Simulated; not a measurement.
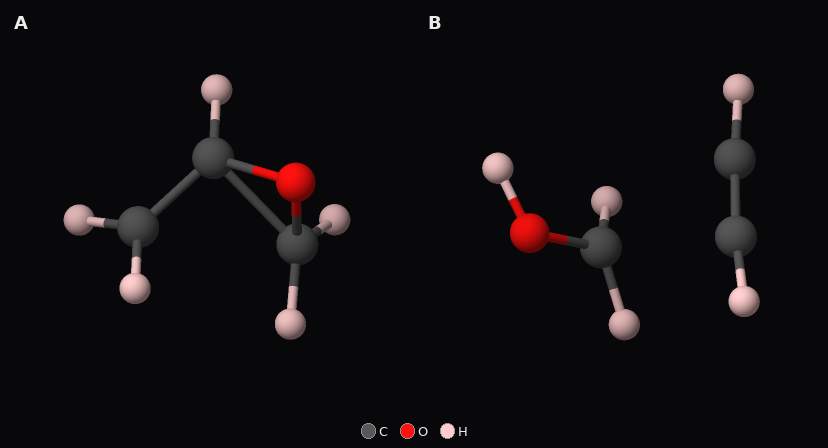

2 stationary structures of one formula. State: charge +1, singlet. Geometries: PBE0-D4/def2-TZVP. Electronic energies: RHF-CCSD(T) (frozen core)/def2-TZVPP, without zero-point energy. No frequency run is at hand to confirm each as a minimum. Each is one conformer, not always the lowest.

Which structure is the most stable?

Answer. A is lowest; B lies 4.7 kcal/mol above it.

Give E(B) − E(A) in kcal/mol at these levels too: RHF-CCSD(T) (frozen core)/def2-TZVPP; ωB97M-V/def2-TZVPP; B3LYP-D4/def2-TZVPP; r2SCAN-D4/def2-TZVPP; PBE-D4/def2-TZVPP; PBE0-D4/def2-TZVP; PBE0-D4/def2-TZVPP.

```json
{"level": "RHF-CCSD(T) (frozen core)/def2-TZVPP", "E(B) − E(A) (kcal/mol)": "+4.7"}
{"level": "ωB97M-V/def2-TZVPP", "E(B) − E(A) (kcal/mol)": "+5.2"}
{"level": "B3LYP-D4/def2-TZVPP", "E(B) − E(A) (kcal/mol)": "+2.5"}
{"level": "r2SCAN-D4/def2-TZVPP", "E(B) − E(A) (kcal/mol)": "+6.0"}
{"level": "PBE-D4/def2-TZVPP", "E(B) − E(A) (kcal/mol)": "+5.9"}
{"level": "PBE0-D4/def2-TZVP", "E(B) − E(A) (kcal/mol)": "+9.5"}
{"level": "PBE0-D4/def2-TZVPP", "E(B) − E(A) (kcal/mol)": "+8.8"}
```

Cost: 14 timed runs behind this (inputs of 9 atoms) took 1.9 to 61 s of wall time each (median 3.6 s), on 2 threads of Arm Neoverse V1. Among them: PBE-D4/def2-TZVPP (2 runs), 1.9 s each; CCSD(T)/def2-TZVPP (2 runs), 55 to 61 s each. This isn't a like-for-like benchmark. The hosts were shared with other jobs. The program was a development build.
